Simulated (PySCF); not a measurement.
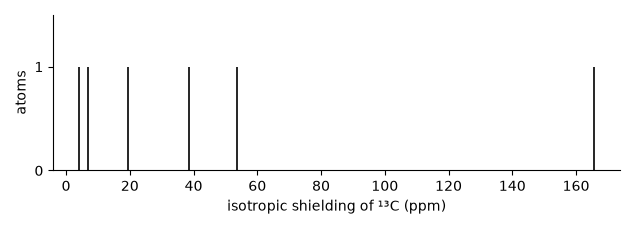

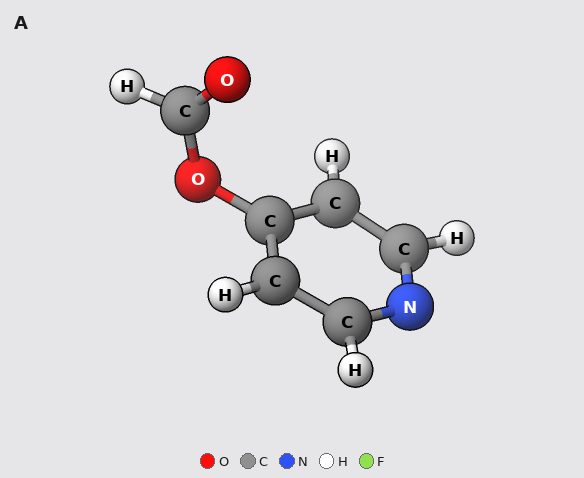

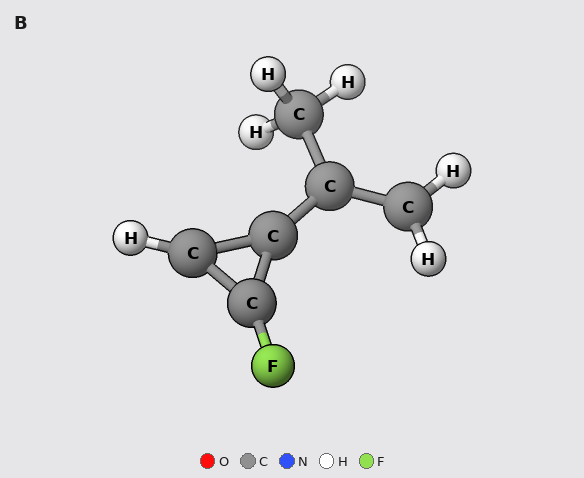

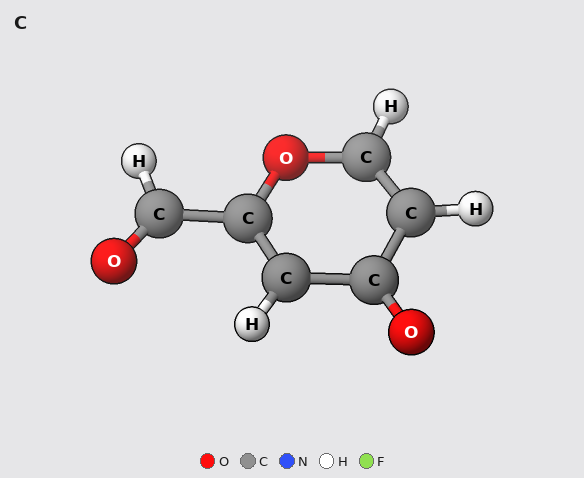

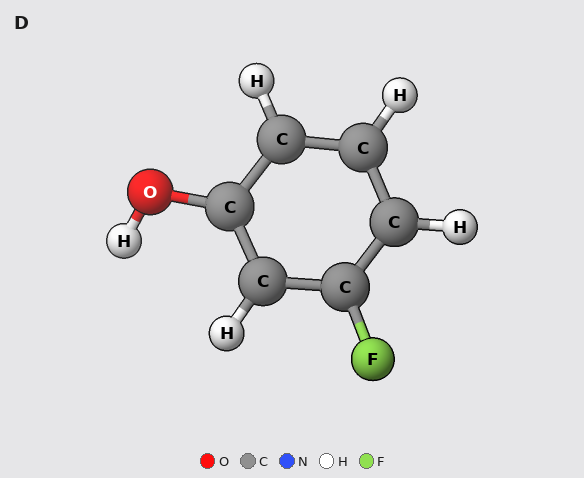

The sticks are computed shieldings of one of the molecules, for one fixed geometry (GFN2-xTB) with near-equal lines merged to their mean. Low shielding means a high chemical shift. Method: GIAO PBE0/pcSseg-1 NMR shielding, non-relativistic, gas phase (PySCF 2.14.0).

Which molecule gives this pattern?

Answer. B, `C=C(C)c1[cH+]c1F`. Its 6 C atoms give lines at 4.0, 7.0, 19.3, 38.5, 53.6, 165.6 ppm.

Cost: 4 timed runs behind this (PBE0/pcSseg-1 NMR shielding; inputs of 13 to 14 atoms) took 20 to 36 s of wall time each, on one thread (processor not recorded).
